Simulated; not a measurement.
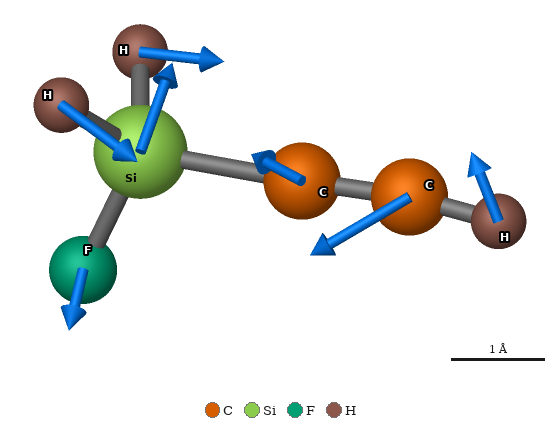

A relaxation of C₂H₃FSi. The starting structure is drawn; blue arrows show the displacements, 20 times their true length. The two geometries are superimposed by the best rigid fit.

A ball-and-stick model, seen at a tilt.

The run was meant to prepare an end point of a later path (hydrogen shift) calculation, from a guessed geometry; whether the relaxed structure still is that end point isn't judged here.

Computed with RKS B3LYP-D4/def2-SVP.

The input:
```yaml
crystal:
  periodic: [false, false, false]
  atoms:
    - { symbol: C, position_ang: [-0.3025, -1.9102, -0.6405] }
    - { symbol: C, position_ang: [-0.1409, -0.7564, -0.2513] }
    - { symbol: Si, position_ang: [0.1611, 0.9805, 0.3586] }
    - { symbol: F, position_ang: [-0.3874, 2.0362, -0.6549] }
    - { symbol: H, position_ang: [-0.5409, -2.8573, -1.0304] }
    - { symbol: H, position_ang: [-0.4087, 1.1969, 1.7136] }
    - { symbol: H, position_ang: [1.6804, 1.2422, 0.4591] }
basis:
  gaussian: { orbitals: def2-SVP }
hamiltonian:
  xc: b3lyp
  dispersion: d4
relax:
  f_tol: 0.02
  max_steps: 50
output:
  orbitals: {}
```

Command:
```bash
dft run input.yaml --threads 1 --pin off --max-ram 2048MiB --backend cpu --events-out ev --progress --plain --runs-dir out
```

### What happened in the run?

The energy falls by 16.8 kJ/mol in 5 geometry steps. The largest force component goes from 2.2 to 0.0032 eV/Å. C1 moves most after the best rigid fit: 0.063 Å. Largest moves by element: C 0.063 Å, H 0.058 Å, Si 0.056 Å, F 0.036 Å. Some distances before and after: Si3–F4 1.563 → 1.626 Å, Si3–H7 1.545 → 1.483 Å, C2–Si3 1.865 → 1.828 Å, C1–H5 1.052 → 1.075 Å. Bond angles that change, for instance: C2–C1–H5 173.3° → 179.9°, H6–Si3–H7 107.0° → 111.8°, F4–Si3–H6 111.0° → 108.1°.

The B3LYP-D4/def2-SVP relaxation behind this (7 atoms in its input) took 17 s of wall time on one thread of Arm Neoverse V1. The host was shared, and the program was a development build.
